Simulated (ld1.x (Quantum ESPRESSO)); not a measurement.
Input of ld1.x (Quantum ESPRESSO) 7.5:

```
 &input
   title='I', zed=53., rel=1, dft='PBE', iswitch=3,
   config='[Kr] 4d10 5s1 5p6',
   nld=3, rlderiv=1.75, eminld=-6.0, emaxld=5.0, deld=0.02
 /
 &inputp
   pseudotype=2, tm=.true., lloc=2,
   nlcc=.true., rcore=0.45,
   file_pseudopw='I.UPF', file_wfcaegen='ae.wfc', file_wfcncgen='nc.wfc', file_beta='beta', file_chi='chi'
 /
3
5S  1  0   1.00   0.00  1.30  1.30  0.0
5P  2  1   6.00   0.00  1.60  1.60  0.0
4D  3  2  10.00   0.00  0.95  0.95  0.0
 &test
   configts(1)='4d10 5s1 5p6'
 /
```

Launched with:
```bash
ld1.x < I.in > I.out
```

Functional and relativity: PBE, scalar-relativistic.

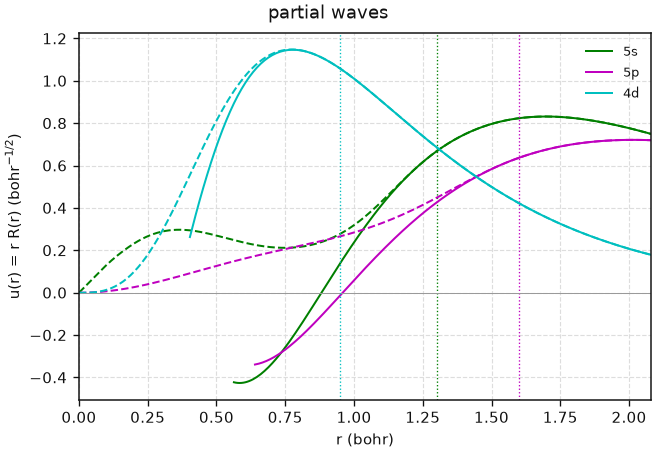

Partial waves u(r) = r R(r), all-electron (solid) and pseudo (dashed). Dotted lines mark the matching radii. The all-electron curves start outside the innermost oscillations, which aren't drawn.

Pseudo-waves: 5s has no node; 5p has no node; 4d has no node.

- Cutoffs needed: 140 Ry and 230 Ry (the cutoffs, on a coarse ladder, from which the occupation-weighted sum of valence levels, in a spherical-Bessel basis at the reference potential, stays within 10 and 1 mRy of its value at 400 Ry)
- Ghost test: ghost states below the valence levels: s at -168.8 eV, p at -81.2 eV (spherical-Bessel basis up to 400 Ry, 20 bohr box)
- Largest excitation error: -264 meV (all-electron minus pseudo) for 4d9 5s2 5p6, out of 7 test configurations

Time and hardware: the calculation behind this took 2.5 s of wall time on one thread (processor not recorded).
